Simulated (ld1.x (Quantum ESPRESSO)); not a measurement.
**Hafnium: generating and testing a TM potential**

Aim: build the potential from the settings below, then test how well it stands in for the atom: other configurations, scattering, ghost states and the plane-wave cutoff that it needs.

The numbers are computed with ld1.x (Quantum ESPRESSO) 7.5 (PBEsol, scalar-relativistic, spin-unpolarised reference atom).

## (1) The design

Typed settings, in words:

- element: hafnium (Hf, Z = 72)
- type: norm-conserving Troullier–Martins (Kleinman–Bylander form)
- frozen core: [Xe]
- valence charge: 18
- reference configuration: 4f14 5d2 6s2 6p0
- partial waves: 6s (bound): rc 2.30 bohr; 6p (bound, empty): rc 3.05 bohr; 4f (bound): rc 0.80 bohr; 5d (bound): rc 2.80 bohr
- local potential: the d channel
- core correction: a·sin(br)/r model core inside 0.40 bohr

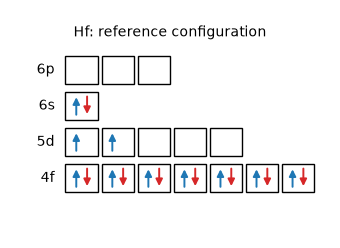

The outer shells as boxes. The arrows follow Hund's rule for the drawing; the calculation itself is spin-unpolarised.

An earlier all-electron run gives the scale for the radii.

All-electron outer shells of the reference configuration (PBEsol, scalar-relativistic, ld1.x):

```json
{"shell": "5s", "level (eV)": "-67.04", "outermost node (bohr)": "0.55", "outermost maximum (bohr)": "1.01"}
{"shell": "5p", "level (eV)": "-35.59", "outermost node (bohr)": "0.60", "outermost maximum (bohr)": "1.16"}
{"shell": "4f", "level (eV)": "-16.86", "outermost node (bohr)": "–", "outermost maximum (bohr)": "0.45"}
{"shell": "6s", "level (eV)": "-5.13", "outermost node (bohr)": "1.37", "outermost maximum (bohr)": "2.89"}
{"shell": "5d", "level (eV)": "-2.71", "outermost node (bohr)": "0.67", "outermost maximum (bohr)": "1.69"}
{"shell": "6p", "level (eV)": "-1.37", "outermost node (bohr)": "1.66", "outermost maximum (bohr)": "4.05"}
```

## (2) The generation run

Hf.in reads:

```
 &input
   title='Hf', zed=72., rel=1, dft='PBESOL', iswitch=3,
   config='[Xe] 4f14 5d2 6s2 6p0',
   nld=4, rlderiv=3.30, eminld=-3.0, emaxld=5.0, deld=0.02
 /
 &inputp
   pseudotype=2, tm=.true., lloc=2,
   nlcc=.true., rcore=0.40,
   file_pseudopw='Hf.UPF', file_wfcaegen='ae.wfc', file_wfcncgen='nc.wfc', file_beta='beta', file_chi='chi'
 /
4
6S  1  0   2.00   0.00  2.30  2.30  0.0
6P  2  1   0.00   0.00  3.05  3.05  0.0
4F  4  3  14.00   0.00  0.80  0.80  0.0
5D  3  2   2.00   0.00  2.80  2.80  0.0
 &test
   configts(1)='4f14 5d2 6s2 6p0'
 /
```

On the command line:

```
$ ld1.x < Hf.in > Hf.out
```

Output in Hf.out (without the banner and most projector matrices):

```text
     Program LD1 v.7.5
     --------------------------- All-electron run ----------------------------

     Hf
     scalar relativistic calculation

     atomic number is 72.00
     dft =PBESOL   lsd =0 sic =0 latt =0  beta=0.20 tr2=1.0E-14
     Exchange-correlation= PBESOL
                           (   1   4  10   8   0   0   0)
     mesh =1271 r(mesh) =  99.31870 a.u. xmin = -7.00 dx = 0.01250
     1 Ry =  13.60569312 eV, c = 137.03599908

     n l     nl                  e(Ry)          e(Ha)          e(eV)
     1 0     1S 1( 2.00)     -4796.7939     -2398.3969    -65263.7055
     2 0     2S 1( 2.00)      -820.3622      -410.1811    -11161.5962
     2 1     2P 1( 6.00)      -720.3752      -360.1876     -9801.2035
     3 0     3S 1( 2.00)      -186.9045       -93.4523     -2542.9654
     3 1     3P 1( 6.00)      -157.0399       -78.5200     -2136.6369
     4 0     4S 1( 2.00)       -37.6315       -18.8158      -512.0027
     4 1     4P 1( 6.00)       -27.8339       -13.9169      -378.6989
     3 2     3D 1(10.00)      -121.6905       -60.8453     -1655.6841
     5 0     5S 1( 2.00)        -4.9274        -2.4637       -67.0408
     5 1     5P 1( 6.00)        -2.6158        -1.3079       -35.5894
     4 2     4D 1(10.00)       -15.1783        -7.5891      -206.5111
     4 3     4F 1(14.00)        -1.2392        -0.6196       -16.8599
     5 2     5D 1( 2.00)        -0.1995        -0.0997        -2.7141
     6 0     6S 1( 2.00)        -0.3771        -0.1885        -5.1307
     6 1     6P 1( 0.00)        -0.1007        -0.0503        -1.3700

     final scf error:  6.9E-15 reached in  28 iterations

     Etot =  -30147.327533 Ry,  -15073.663767 Ha, -410175.286894 eV

     Ekin =   33034.001472 Ry,   16517.000736 Ha,  449450.486647 eV
     Encl =  -74387.071457 Ry,  -37193.535729 Ha,-1012087.666563 eV
     Eh   =   11811.775690 Ry,    5905.887845 Ha,  160707.395271 eV
     Exc  =    -606.033237 Ry,    -303.016619 Ha,   -8245.502249 eV

     normalization and overlap integrals

     s(1S/1S) =  1.000000  <r> =   0.0190  <r2> =    0.0005  r(max) =   0.0120
     s(2S/2S) =  1.000000  <r> =   0.0804  <r2> =    0.0076  r(max) =   0.0679
     s(2P/2P) =  1.000000  <r> =   0.0717  <r2> =    0.0063  r(max) =   0.0556
     s(3S/3S) =  1.000000  <r> =   0.2087  <r2> =    0.0498  r(max) =   0.1917
     s(3P/3P) =  1.000000  <r> =   0.2086  <r2> =    0.0504  r(max) =   0.1893
     s(4S/4S) =  1.000000  <r> =   0.4683  <r2> =    0.2477  r(max) =   0.4375
     s(4P/4P) =  1.000000  <r> =   0.4978  <r2> =    0.2820  r(max) =   0.4599
     s(3D/3D) =  1.000000  <r> =   0.1890  <r2> =    0.0419  r(max) =   0.1550
     s(5S/5S) =  1.000000  <r> =   1.1347  <r2> =    1.4492  r(max) =   1.0109
     s(5P/5P) =  1.000000  <r> =   1.3424  <r2> =    2.0513  r(max) =   1.1599
     s(4D/4D) =  1.000000  <r> =   0.5353  <r2> =    0.3325  r(max) =   0.4716
     s(4F/4F) =  1.000000  <r> =   0.6774  <r2> =    0.5955  r(max) =   0.4542
     s(5D/5D) =  1.000000  <r> =   2.5039  <r2> =    7.8670  r(max) =   1.6876
     s(6S/6S) =  1.000000  <r> =   3.4362  <r2> =   13.4643  r(max) =   2.8888
     s(6P/6P) =  1.000000  <r> =   5.0709  <r2> =   30.0624  r(max) =   4.0484

     ------------------------ End of All-electron run ------------------------

     --------------------- Generating NC pseudopotential ---------------------

      Generating local pot.: lloc=2, matching radius rcloc =   2.8000

      Computing core charge for nlcc:

       r > 0.40 : true rho core
       r < 0.40 : rho core = a sin(br)/r    a= 125.05  b=   4.58

      Integrated core pseudo-charge :  30.07

      Wfc   6S  rcut= 2.278  Using Troullier-Martins method

      Wfc   6P  rcut= 3.075  Using Troullier-Martins method

      Wfc   4F  rcut= 0.797  Using Troullier-Martins method

     ------------------- End of pseudopotential generation -------------------

     [... the all-electron block is printed once more ...]


     Computing logarithmic derivative in   3.29400

       Warning: n=4, l=3 expected 0 nodes, found 1
       Setting wfc to zero for this iteration
       (This warning will only be printed once per wavefunction)

     Computing logarithmic derivative in   3.29400
     Computing the partial wave expansion
     R is outside the sphere for l=    0 j= 0.00
     R is outside the sphere for l=    1 j= 0.00
       no projector for channel:   2
     R is outside the sphere for l=    3 j= 0.00

     ---------------------- Testing the pseudopotential ----------------------

     Hf
     scalar relativistic calculation

     atomic number is 72.00   valence charge is 18.00
     dft =PBESOL   lsd =0 sic =0 latt =0  beta=0.20 tr2=1.0E-14
     mesh =1271 r(mesh) =  99.31870 xmin = -7.00 dx = 0.01250

     n l     nl             e AE (Ry)        e PS (Ry)    De AE-PS (Ry)
     4 3     4F   1(14.00)       -1.23918       -1.23900       -0.00018
     3 2     5D   1( 2.00)       -0.19948       -0.19948        0.00000
     1 0     6S   1( 2.00)       -0.37710       -0.37710       -0.00000
     2 1     6P   1( 0.00)       -0.10069       -0.10069       -0.00000

     eps = 7.0E-15  iter = 13

     Etot =  -30147.327533 Ry,  -15073.663767 Ha, -410175.286894 eV
     Etotps =  -427.305425 Ry,    -213.652712 Ha,   -5813.786479 eV

     Ekin =     759.810987 Ry,     379.905493 Ha,   10337.755116 eV
     Encl =    -685.820799 Ry,    -342.910400 Ha,   -9331.067333 eV
     Ehrt =     316.064605 Ry,     158.032303 Ha,    4300.278028 eV
     Ecxc =    -159.632943 Ry,     -79.816472 Ha,   -2171.916841 eV
     (Ecc =     -97.015093 Ry,     -48.507547 Ha,   -1319.957588 eV)
     Epseu=    -657.727274 Ry,    -328.863637 Ha,   -8948.835450 eV

     ---------------------- End of pseudopotential test ----------------------
```

Wall time 2.5 s (1 thread of Neoverse-V2, shared host). (Generation and the later configuration tests together.)

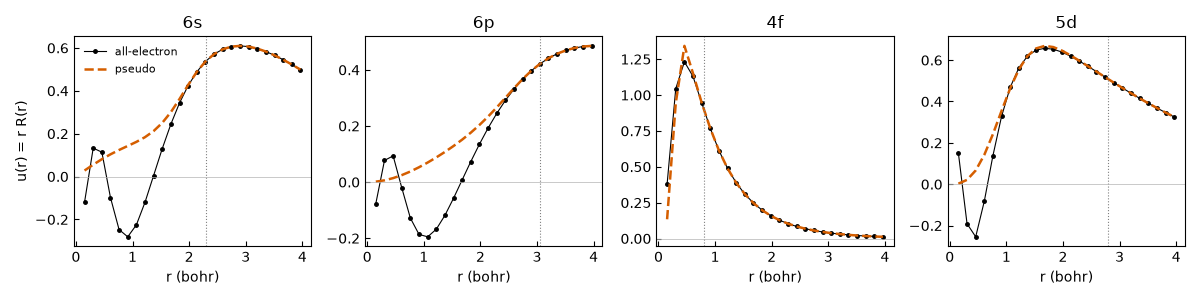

All-electron and pseudo partial waves (6s, 6p, 4f, 5d), with the matching radii dotted. The curves join 26 sampled radii, too few to resolve the innermost nodes.

(Part 1 of 2 ends here.)
